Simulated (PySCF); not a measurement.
# C2H5ClOSi: core binding energies at several levels of theory

How much do the core binding energies of C2H5ClOSi (`C=CO[SiH2]Cl`) depend on the level of theory, and what does each level cost?

Programs: PySCF 2.14.0, with density-fitted response routines of our own. Each step states its level of theory. These are calculated values for one molecule in the gas phase, unless marked as measured. Atoms count from 0, in the outputs and in this text.

## (1) Starting geometry

10 atoms, charge 0, multiplicity 1; geometry from: GFN2-xTB. The atoms were then displaced at random by about 0.01 Å, so the start is not that level's minimum.

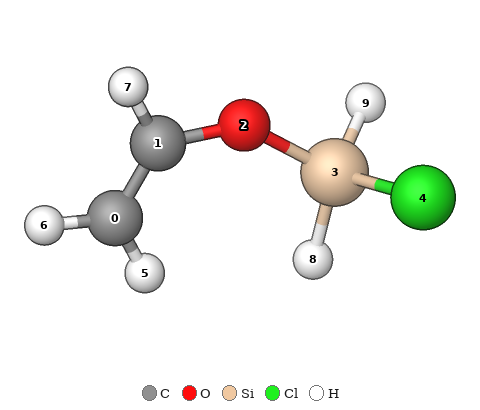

As it starts; carbon grey, oxygen red, silicon light orange, chlorine green, hydrogen white, atoms numbered.

## (2) Geometry optimisation at PBE0-D3(BJ)/def2-SVP

Job settings and geometry (Å):

```
{"job": {"xc": "PBE0", "basis": "def2-SVP", "d3": "d3bj", "grid": 1, "shake": 0.01, "kind": "geom"}, "charge": 0, "multiplicity": 1}
C     -1.730620     0.079360     0.239860
C     -0.916450     0.483420    -0.709350
O      0.393710     0.252800    -0.745760
Si     1.608120    -0.421930     0.159210
Cl     2.752960     1.044520     0.829680
H     -1.426180    -0.438730     1.097770
H     -2.786380     0.335920     0.163580
H     -1.219910     1.047510    -1.585620
H      1.086800    -1.171720     1.330910
H      2.288390    -1.232080    -0.801340
```

On the command line:

```bash
> OMP_NUM_THREADS=1 python probes_run.py task.json out
```

The driver reads the jobs from task.json and runs them one after another.

The program printed:

```text
step   0  E = -903.38562017  max force = 0.035136
step   1  E = -903.39245183  max force = 0.011421
step   2  E = -903.39263486  max force = 0.011176
step   3  E = -903.39366416  max force = 0.004899
step   4  E = -903.39409874  max force = 0.002390
step   5  E = -903.39467585  max force = 0.002615
step   6  E = -903.39518683  max force = 0.006879
step   7  E = -903.39591597  max force = 0.014589
step   8  E = -903.39629466  max force = 0.012098
step   9  E = -903.39687436  max force = 0.005736
step  10  E = -903.39666517  max force = 0.006571
step  11  E = -903.39709110  max force = 0.000705
step  12  E = -903.39711441  max force = 0.000305
step  13  E = -903.39712930  max force = 0.000382
optimisation converged
```

Run time: 48 s. Hardware: 1 thread of Arm Neoverse V2, shared host; peak memory 0.43 GiB.

The steps of the relaxation: (the energy doesn't fall at every step)

```tsv
step	energy from step 0 (eV)	largest force component (eV/Å)
0	0.0000	1.8068
1	-0.1859	0.5873
2	-0.1909	0.5747
3	-0.2189	0.2519
4	-0.2307	0.1229
5	-0.2464	0.1345
6	-0.2603	0.3537
7	-0.2802	0.7502
8	-0.2905	0.6221
9	-0.3062	0.2950
10	-0.3005	0.3379
11	-0.3121	0.0363
12	-0.3128	0.0157
13	-0.3132	0.0196
```

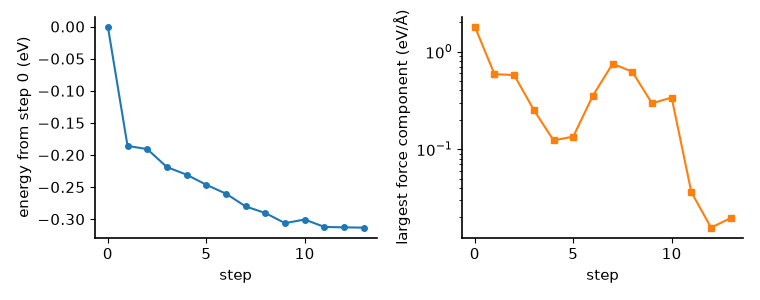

Energy and largest force along the relaxation.

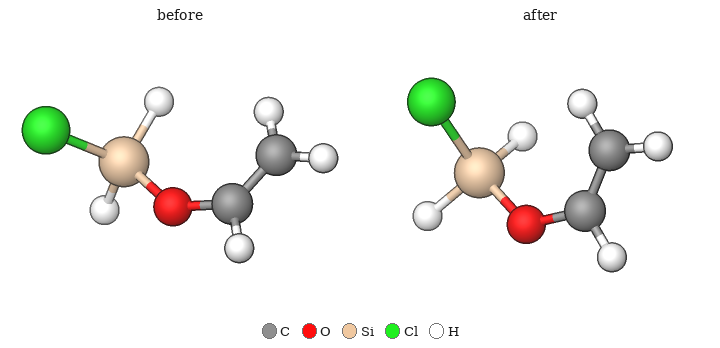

Before and after, at one scale.

Distances of close pairs at the start and the end, largest changes first:

```tsv
bond	before (Å)	after (Å)	change (Å)
Si3–Cl4	1.978	2.063	+0.086
Si3–H9	1.429	1.479	+0.050
C0–H5	1.047	1.093	+0.045
C1–O2	1.331	1.354	+0.023
C0–C1	1.314	1.334	+0.019
C1–H7	1.085	1.095	+0.009
O2–Si3	1.658	1.665	+0.007
C0–H6	1.089	1.091	+0.002
```

The end geometry stands in the next job.

```tsv
at the end point	value
point group (found at 0.08 Å tolerance)	C1
rotational constants (GHz, main isotopes)	5.416, 2.014, 1.608
dipole moment (D)	1.22
```

## (3) X-ray photoelectron lines: SCAN, X2C

Job settings and geometry (Å):

```
{"job": {"kind": "xps"}, "charge": 0, "multiplicity": 1}
C      1.083449     3.385595     2.390236
C      1.657102     3.264249     1.192431
O      2.965183     3.017262     0.945753
Si     4.114287     2.402320     1.981344
Cl     4.645383     3.782893     3.419983
H      1.647641     3.320383     3.323927
H      0.011259     3.576935     2.451439
H      1.086548     3.365029     0.263442
H      3.577131     1.202581     2.674807
H      5.298796     2.128574     1.138709
```

Level: delta-SCF UKS SCAN, pcX-2 on the ionised atom, pcseg-1 elsewhere, spin-free X2C.

The program printed:

```text
ground state, core basis on atom 0 (C), 134 functions
  cycle   1  E = -905.92839547  |g| = 6.24e-01
  cycle   2  E = -905.78793798  |g| = 1.04e+00
  cycle   3  E = -906.00688298  |g| = 1.67e-01
  cycle   4  E = -906.01178076  |g| = 7.30e-02
  cycle   5  E = -906.01303250  |g| = 2.76e-02
  cycle   6  E = -906.01323740  |g| = 6.85e-03
  cycle   7  E = -906.01324773  |g| = 1.15e-03
  cycle   8  E = -906.01325112  |g| = 3.11e-04
  E(ground) = -906.05638535 Eh
hole in C 1s of atom 0
  cycle   1  E = -894.77045165  |g| = 1.50e+00
  cycle   2  E = -893.98518447  |g| = 1.89e+00
  cycle   3  E = -895.20060615  |g| = 5.93e-01
  cycle   4  E = -895.27102650  |g| = 4.32e-01
  cycle   5  E = -895.34336027  |g| = 7.11e-02
  cycle   6  E = -895.34496583  |g| = 2.88e-02
  cycle   7  E = -895.34539751  |g| = 7.72e-03
  cycle   8  E = -895.34543593  |g| = 2.99e-03
  cycle   9  E = -895.34544520  |g| = 1.54e-03
  cycle  10  E = -895.34544891  |g| = 8.32e-04
  cycle  11  E = -895.34545062  |g| = 2.68e-04
  E(ion) = -895.38784481 Eh   <S^2> = 0.7791   hole on atom = 1.000   binding energy = 290.306 eV
ground state, core basis on atom 1 (C), 134 functions
  cycle   1  E = -906.01508211  |g| = 6.02e-02
  cycle   2  E = -906.01457189  |g| = 4.91e-02
  cycle   3  E = -906.01468250  |g| = 4.56e-02
  cycle   4  E = -906.01522400  |g| = 8.60e-03
  cycle   5  E = -906.01524219  |g| = 1.23e-03
  cycle   6  E = -906.01524243  |g| = 3.15e-04
  E(ground) = -906.05845928 Eh
hole in C 1s of atom 1
  cycle   1  E = -894.69767736  |g| = 1.51e+00
  cycle   2  E = -890.98672567  |g| = 2.76e+00
  cycle   3  E = -894.93963291  |g| = 6.97e-01
  cycle   4  E = -895.17764723  |g| = 4.52e-01
  cycle   5  E = -895.25556718  |g| = 1.54e-01
  cycle   6  E = -895.26474473  |g| = 3.71e-02
  cycle   7  E = -895.26513865  |g| = 2.94e-02
  cycle   8  E = -895.26561204  |g| = 1.05e-02
  cycle   9  E = -895.26578045  |g| = 6.86e-03
  cycle  10  E = -895.26589240  |g| = 5.02e-03
  cycle  11  E = -895.26598361  |g| = 3.30e-03
  cycle  12  E = -895.26600777  |g| = 9.92e-04
  cycle  13  E = -895.26600934  |g| = 4.81e-04
  E(ion) = -895.30775788 Eh   <S^2> = 0.8446   hole on atom = 1.000   binding energy = 292.541 eV
ground state, core basis on atom 2 (O), 134 functions
  cycle   1  E = -906.04490729  |g| = 1.05e-01
  cycle   2  E = -906.04240575  |g| = 1.21e-01
  cycle   3  E = -906.04452580  |g| = 6.59e-02
  cycle   4  E = -906.04544765  |g| = 1.16e-02
  cycle   5  E = -906.04548062  |g| = 1.99e-03
  cycle   6  E = -906.04548221  |g| = 3.25e-04
  E(ground) = -906.08587100 Eh
hole in O 1s of atom 2
  cycle   1  E = -885.40416903  |g| = 2.23e+00
  cycle   2  E = -884.55955586  |g| = 2.39e+00
  cycle   3  E = -886.00270688  |g| = 6.76e-01
  cycle   4  E = -886.07036507  |g| = 5.37e-01
  cycle   5  E = -886.23509632  |g| = 8.69e-02
  cycle   6  E = -886.23782113  |g| = 3.57e-02
  cycle   7  E = -886.23857086  |g| = 8.15e-03
  cycle   8  E = -886.23861091  |g| = 3.58e-03
  cycle   9  E = -886.23862197  |g| = 1.25e-03
  cycle  10  E = -886.23862507  |g| = 9.34e-04
  cycle  11  E = -886.23862968  |g| = 7.86e-04
  cycle  12  E = -886.23863655  |g| = 4.94e-04
  E(ion) = -886.27803963 Eh   <S^2> = 0.7638   hole on atom = 1.000   binding energy = 538.999 eV
ground state, core basis on atom 3 (Si), 145 functions
  cycle   1  E = -906.11387577  |g| = 3.05e-01
  cycle   2  E = -906.10923541  |g| = 1.89e-01
  cycle   3  E = -906.10752854  |g| = 2.02e-01
  cycle   4  E = -906.11535359  |g| = 3.88e-02
  cycle   5  E = -906.11575996  |g| = 8.60e-03
  cycle   6  E = -906.11577523  |g| = 1.63e-03
  cycle   7  E = -906.11577955  |g| = 4.07e-04
  E(ground) = -906.11729529 Eh
hole in Si 1s of atom 3
  cycle   1  E = -837.12131279  |g| = 4.35e+00
  cycle   2  E = -836.02235194  |g| = 2.57e+00
  cycle   3  E = -834.51755390  |g| = 1.90e+00
  cycle   4  E = -837.83719580  |g| = 6.87e-01
  cycle   5  E = -838.11389911  |g| = 3.23e-01
  cycle   6  E = -838.14057514  |g| = 2.53e-01
  cycle   7  E = -838.17024080  |g| = 9.35e-02
  cycle   8  E = -838.17409488  |g| = 2.13e-02
  cycle   9  E = -838.17434057  |g| = 8.79e-03
  cycle  10  E = -838.17437578  |g| = 3.39e-03
  cycle  11  E = -838.17438363  |g| = 6.54e-04
  cycle  12  E = -838.17438240  |g| = 2.44e-04
  E(ion) = -838.18155075 Eh   <S^2> = 0.7524   hole on atom = 1.000   binding energy = 1848.626 eV
hole in Si 2p of atom 3
  cycle   1  E = -901.78780628  |g| = 1.24e+00
  cycle   2  E = -901.15435242  |g| = 1.46e+00
  cycle   3  E = -901.97632903  |g| = 4.64e-01
  cycle   4  E = -902.10383960  |g| = 1.11e-01
  cycle   5  E = -902.10848522  |g| = 5.95e-02
  cycle   6  E = -902.10996130  |g| = 2.67e-02
  cycle   7  E = -902.11031917  |g| = 1.14e-02
  cycle   8  E = -902.11036923  |g| = 4.37e-03
  cycle   9  E = -902.11037710  |g| = 1.11e-03
  cycle  10  E = -902.11037838  |g| = 3.73e-04
  E(ion) = -902.12057700 Eh   <S^2> = 0.7519   hole on atom = 1.003   binding energy = 108.756 eV
  2p3/2 = 108.594 eV   2p1/2 = 109.222 eV
ground state, core basis on atom 4 (Cl), 145 functions
  cycle   1  E = -906.19748502  |g| = 4.85e-01
  cycle   2  E = -906.19753154  |g| = 5.31e-02
  cycle   3  E = -906.19726075  |g| = 5.72e-02
  cycle   4  E = -906.19796311  |g| = 1.43e-02
  cycle   5  E = -906.19798962  |g| = 5.47e-03
  cycle   6  E = -906.19799791  |g| = 1.47e-03
  cycle   7  E = -906.19799748  |g| = 2.94e-04
  E(ground) = -906.22414634 Eh
hole in Cl 1s of atom 4
  cycle   1  E = -800.99298934  |g| = 5.47e+00
  cycle   2  E = -800.53921153  |g| = 2.39e+00
  cycle   3  E = -797.85385481  |g| = 2.09e+00
  cycle   4  E = -802.16489568  |g| = 3.51e-01
  cycle   5  E = -802.19088493  |g| = 2.73e-01
  cycle   6  E = -802.22238228  |g| = 1.52e-01
  cycle   7  E = -802.23343011  |g| = 5.01e-02
  cycle   8  E = -802.23448634  |g| = 1.62e-02
  cycle   9  E = -802.23457065  |g| = 7.02e-03
  cycle  10  E = -802.23458992  |g| = 1.13e-03
  cycle  11  E = -802.23459118  |g| = 4.00e-04
  E(ion) = -802.26863806 Eh   <S^2> = 0.7520   hole on atom = 1.000   binding energy = 2828.773 eV
hole in Cl 2p of atom 4
  cycle   1  E = -898.12915550  |g| = 1.70e+00
  cycle   2  E = -897.29566423  |g| = 1.60e+00
  cycle   3  E = -898.35710602  |g| = 6.13e-01
  cycle   4  E = -898.58219243  |g| = 1.31e-01
  cycle   5  E = -898.58772141  |g| = 8.57e-02
  cycle   6  E = -898.58984214  |g| = 4.63e-02
  cycle   7  E = -898.59063914  |g| = 1.14e-02
  cycle   8  E = -898.59067986  |g| = 8.10e-03
  cycle   9  E = -898.59071616  |g| = 8.38e-04
  cycle  10  E = -898.59071685  |g| = 1.57e-04
  E(ion) = -898.62545089 Eh   <S^2> = 0.7519   hole on atom = 1.001   binding energy = 206.771 eV
  2p3/2 = 206.185 eV   2p1/2 = 207.839 eV
```

It took 32 s on 1 thread of Arm Neoverse V2, shared host; peak memory 0.52 GiB.

The holes in one table. −ε is the ground-state orbital energy:

```tsv
hole	stands for	environment	ΔSCF (eV; 2p as the shell's mean)	−ε (eV)	⟨S²⟩
C1s on C0	C0	β carbon of an enol-ether or enamine type C=C	290.31	273.6	0.779
C1s on C1	C1	alkene carbon bearing oxygen	292.54	275.6	0.845
O1s on O2	O2	oxygen bonded to C, Si	539.00	517.7	0.764
Si1s on Si3	Si3	silicon bonded to Cl, O, 2 H	1848.63	1795.2	0.752
Si2p on Si3	Si3	silicon bonded to Cl, O, 2 H	108.80	97.9	0.752
Cl1s on Cl4	Cl4	chlorine bonded to Si	2828.77	2763.7	0.752
Cl2p on Cl4	Cl4	chlorine bonded to Si	206.74	193.6	0.752
```

With the spin-orbit splitting: Si3 2p3/2 108.59, 2p1/2 109.22 eV; Cl4 2p3/2 206.19, 2p1/2 207.84 eV. The table gives each 2p level as the mean over the whole 2p shell (two parts 2p3/2, one part 2p1/2), which differs a little from the single hole in the log.

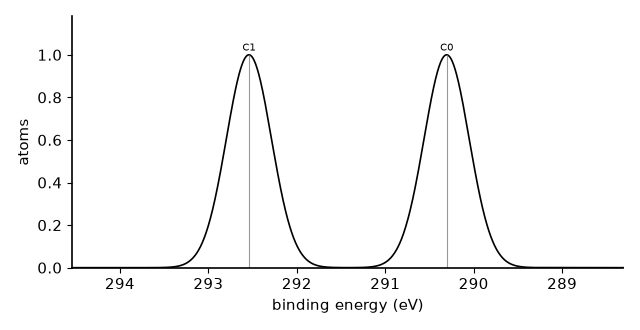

The C1s photoelectron lines, weighted by the number of atoms. Lines are broadened to a width of 0.60 eV (Gaussian).

## (4) Core-electron binding energies: B3LYP, X2C

Same as in step 3 but for these lines:

```diff
@@ -1,2 +1,2 @@
-{"job": {"kind": "xps"}, "charge": 0, "multiplicity": 1}
+{"job": {"kind": "xps", "xc": "B3LYP"}, "charge": 0, "multiplicity": 1}
 C      1.083449     3.385595     2.390236
```

Level: delta-SCF UKS B3LYP, pcX-2 on the ionised atom, pcseg-1 elsewhere, spin-free X2C.

The program printed:

```text
ground state, core basis on atom 0 (C), 134 functions
  cycle   1  E = -905.99659234  |g| = 6.40e-01
  cycle   2  E = -905.88975211  |g| = 9.81e-01
  cycle   3  E = -906.08009569  |g| = 1.25e-01
  cycle   4  E = -906.08289758  |g| = 5.30e-02
  cycle   5  E = -906.08354571  |g| = 1.75e-02
  cycle   6  E = -906.08362636  |g| = 3.38e-03
  cycle   7  E = -906.08362703  |g| = 3.31e-04
  E(ground) = -906.08286009 Eh
hole in C 1s of atom 0
  cycle   1  E = -894.84332628  |g| = 1.51e+00
  cycle   2  E = -894.23884319  |g| = 1.80e+00
  cycle   3  E = -895.32516138  |g| = 4.60e-01
  cycle   4  E = -895.36297207  |g| = 3.51e-01
  cycle   5  E = -895.40939391  |g| = 4.86e-02
  cycle   6  E = -895.41021283  |g| = 1.82e-02
  cycle   7  E = -895.41039157  |g| = 3.16e-03
  cycle   8  E = -895.41040288  |g| = 1.44e-03
  cycle   9  E = -895.41040601  |g| = 7.43e-04
  cycle  10  E = -895.41040814  |g| = 3.32e-04
  E(ion) = -895.40967528 Eh   <S^2> = 0.7659   hole on atom = 1.000   binding energy = 290.432 eV
ground state, core basis on atom 1 (C), 134 functions
  cycle   1  E = -906.08531436  |g| = 4.52e-02
  cycle   2  E = -906.08518276  |g| = 3.12e-02
  cycle   3  E = -906.08529372  |g| = 2.19e-02
  cycle   4  E = -906.08540596  |g| = 5.83e-03
  cycle   5  E = -906.08541386  |g| = 7.70e-04
  cycle   6  E = -906.08541400  |g| = 1.35e-04
  E(ground) = -906.08473193 Eh
hole in C 1s of atom 1
  cycle   1  E = -894.77247682  |g| = 1.51e+00
  cycle   2  E = -893.80390171  |g| = 2.03e+00
  cycle   3  E = -895.27196639  |g| = 3.58e-01
  cycle   4  E = -895.30675111  |g| = 2.24e-01
  cycle   5  E = -895.32801430  |g| = 8.98e-02
  cycle   6  E = -895.33137807  |g| = 1.71e-02
  cycle   7  E = -895.33155439  |g| = 5.42e-03
  cycle   8  E = -895.33162092  |g| = 3.18e-03
  cycle   9  E = -895.33166197  |g| = 1.77e-03
  cycle  10  E = -895.33167764  |g| = 8.53e-04
  cycle  11  E = -895.33167907  |g| = 3.23e-04
  E(ion) = -895.33102353 Eh   <S^2> = 0.7811   hole on atom = 1.000   binding energy = 292.623 eV
ground state, core basis on atom 2 (O), 134 functions
  cycle   1  E = -906.11339741  |g| = 7.09e-02
  cycle   2  E = -906.11294641  |g| = 6.12e-02
  cycle   3  E = -906.11334514  |g| = 3.84e-02
  cycle   4  E = -906.11360225  |g| = 6.66e-03
  cycle   5  E = -906.11361231  |g| = 1.05e-03
  cycle   6  E = -906.11361370  |g| = 1.46e-04
  E(ground) = -906.11304618 Eh
hole in O 1s of atom 2
  cycle   1  E = -885.48805581  |g| = 2.24e+00
  cycle   2  E = -884.88804115  |g| = 2.30e+00
  cycle   3  E = -886.20012270  |g| = 5.01e-01
  cycle   4  E = -886.23229197  |g| = 3.93e-01
  cycle   5  E = -886.31513932  |g| = 5.02e-02
  cycle   6  E = -886.31601980  |g| = 1.72e-02
  cycle   7  E = -886.31619016  |g| = 2.95e-03
  cycle   8  E = -886.31619466  |g| = 1.18e-03
  cycle   9  E = -886.31619514  |g| = 2.45e-04
  E(ion) = -886.31552209 Eh   <S^2> = 0.7569   hole on atom = 1.000   binding energy = 538.718 eV
ground state, core basis on atom 3 (Si), 145 functions
  cycle   1  E = -906.15728848  |g| = 1.78e-01
  cycle   2  E = -906.15610989  |g| = 1.12e-01
  cycle   3  E = -906.15674790  |g| = 8.86e-02
  cycle   4  E = -906.15818249  |g| = 1.82e-02
  cycle   5  E = -906.15825695  |g| = 4.55e-03
  cycle   6  E = -906.15826219  |g| = 6.98e-04
  cycle   7  E = -906.15826183  |g| = 1.03e-04
  E(ground) = -906.15756625 Eh
hole in Si 1s of atom 3
  cycle   1  E = -837.20148959  |g| = 4.39e+00
  cycle   2  E = -836.98631587  |g| = 2.29e+00
  cycle   3  E = -837.72706861  |g| = 9.54e-01
  cycle   4  E = -838.22635452  |g| = 2.83e-01
  cycle   5  E = -838.26852612  |g| = 7.84e-02
  cycle   6  E = -838.27151945  |g| = 3.48e-02
  cycle   7  E = -838.27205138  |g| = 1.60e-02
  cycle   8  E = -838.27216431  |g| = 4.16e-03
  cycle   9  E = -838.27217155  |g| = 8.80e-04
  cycle  10  E = -838.27217247  |g| = 3.77e-04
  E(ion) = -838.27147947 Eh   <S^2> = 0.7518   hole on atom = 1.000   binding energy = 1847.275 eV
hole in Si 2p of atom 3
  cycle   1  E = -901.83744138  |g| = 1.23e+00
  cycle   2  E = -901.62010140  |g| = 1.20e+00
  cycle   3  E = -902.09682931  |g| = 3.34e-01
  cycle   4  E = -902.15913630  |g| = 8.25e-02
  cycle   5  E = -902.16158517  |g| = 4.49e-02
  cycle   6  E = -902.16232974  |g| = 1.35e-02
  cycle   7  E = -902.16240983  |g| = 3.56e-03
  cycle   8  E = -902.16241784  |g| = 1.16e-03
  cycle   9  E = -902.16241850  |g| = 3.82e-04
  E(ion) = -902.16171079 Eh   <S^2> = 0.7522   hole on atom = 1.002   binding energy = 108.733 eV
  2p3/2 = 108.578 eV   2p1/2 = 109.202 eV
ground state, core basis on atom 4 (Cl), 145 functions
  cycle   1  E = -906.26632766  |g| = 2.63e-01
  cycle   2  E = -906.26646408  |g| = 4.56e-02
  cycle   3  E = -906.26646723  |g| = 3.68e-02
  cycle   4  E = -906.26670955  |g| = 1.19e-02
  cycle   5  E = -906.26673201  |g| = 3.18e-03
  cycle   6  E = -906.26673418  |g| = 7.75e-04
  cycle   7  E = -906.26673415  |g| = 9.16e-05
  E(ground) = -906.26599841 Eh
hole in Cl 1s of atom 4
  cycle   1  E = -801.15536342  |g| = 5.52e+00
  cycle   2  E = -801.54699830  |g| = 2.18e+00
  cycle   3  E = -802.12998000  |g| = 7.90e-01
  cycle   4  E = -802.35168659  |g| = 3.47e-01
  cycle   5  E = -802.38688466  |g| = 1.89e-01
  cycle   6  E = -802.40043585  |g| = 3.42e-02
  cycle   7  E = -802.40095107  |g| = 1.37e-02
  cycle   8  E = -802.40104590  |g| = 4.03e-03
  cycle   9  E = -802.40105396  |g| = 5.23e-04
  cycle  10  E = -802.40105411  |g| = 1.45e-04
  E(ion) = -802.40028071 Eh   <S^2> = 0.7512   hole on atom = 1.000   binding energy = 2826.330 eV
hole in Cl 2p of atom 4
  cycle   1  E = -898.22139424  |g| = 1.66e+00
  cycle   2  E = -898.24810005  |g| = 1.22e+00
  cycle   3  E = -898.64192566  |g| = 2.85e-01
  cycle   4  E = -898.66771231  |g| = 1.85e-01
  cycle   5  E = -898.67958669  |g| = 5.80e-02
  cycle   6  E = -898.68106812  |g| = 1.71e-02
  cycle   7  E = -898.68121288  |g| = 4.41e-03
  cycle   8  E = -898.68122245  |g| = 9.59e-04
  cycle   9  E = -898.68122252  |g| = 1.79e-04
  E(ion) = -898.68049878 Eh   <S^2> = 0.7520   hole on atom = 1.001   binding energy = 206.412 eV
  2p3/2 = 205.769 eV   2p1/2 = 207.419 eV
```

Run time: 39 s. Hardware: 1 thread of Arm Neoverse V2, shared host; peak memory 0.6 GiB.

The holes in one table. −ε is the ground-state orbital energy:

```tsv
hole	stands for	environment	ΔSCF (eV; 2p as the shell's mean)	−ε (eV)	⟨S²⟩
C1s on C0	C0	β carbon of an enol-ether or enamine type C=C	290.43	277.0	0.766
C1s on C1	C1	alkene carbon bearing oxygen	292.62	278.9	0.781
O1s on O2	O2	oxygen bonded to C, Si	538.72	521.9	0.757
Si1s on Si3	Si3	silicon bonded to Cl, O, 2 H	1847.27	1804.8	0.752
Si2p on Si3	Si3	silicon bonded to Cl, O, 2 H	108.79	100.5	0.752
Cl1s on Cl4	Cl4	chlorine bonded to Si	2826.33	2772.1	0.751
Cl2p on Cl4	Cl4	chlorine bonded to Si	206.32	196.3	0.752
```

With the spin-orbit splitting: Si3 2p3/2 108.58, 2p1/2 109.20 eV; Cl4 2p3/2 205.77, 2p1/2 207.42 eV. The table gives each 2p level as the mean over the whole 2p shell (two parts 2p3/2, one part 2p1/2), which differs a little from the single hole in the log.

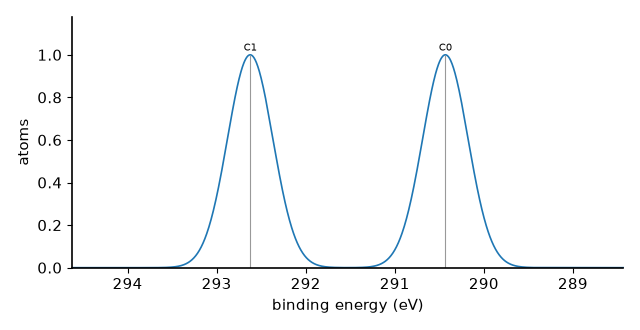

The C1s photoelectron lines, weighted by the number of atoms. Lines are broadened to a width of 0.60 eV (Gaussian).

(Part 1 of 4 ends here.)
